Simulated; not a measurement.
# How the lattice of Sc₂C takes up heat

A single layer of Sc₂C with a hexagonal cell, 2.4 Å from its lowest to its highest nuclei; a = 3.277 Å in the plane. The phonons behind the curve were computed with PBEsol by density-functional perturbation theory on 6 × 6 × 1 wavevectors (a plane-wave cutoff of 420 eV and 18 × 18 × 1 k-points).

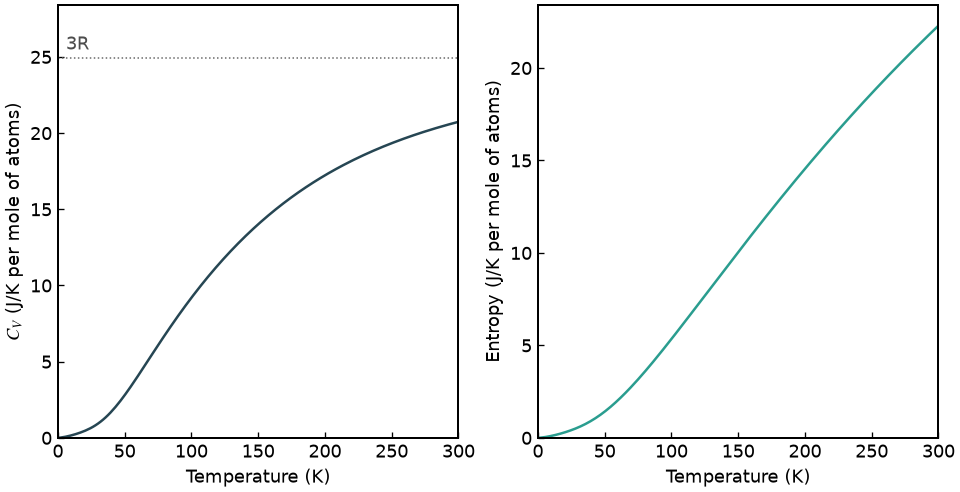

At 300 K the heat capacity is 20.7 J/K per mole of atoms, 83 % of the classical 3R = 24.9. It passes half of the classical value at 132 K. The highest phonon frequency is 572 cm⁻¹, which corresponds to 823 K: far below that temperature the stiffest modes are hardly excited. The vibrational entropy at 300 K is 22.3 J/K per mole of atoms. The calculation is harmonic and at constant volume, so a measured heat capacity at constant pressure lies somewhat higher at high temperature.

Cost of the run (DFPT phonons, PBEsol, Sc2C, 3 atoms, k-mesh 18×18×1, cutoff 420 eV, q-mesh 6×6×1): 10 min of wall time on 8 threads of Arm Neoverse V2, shared host.
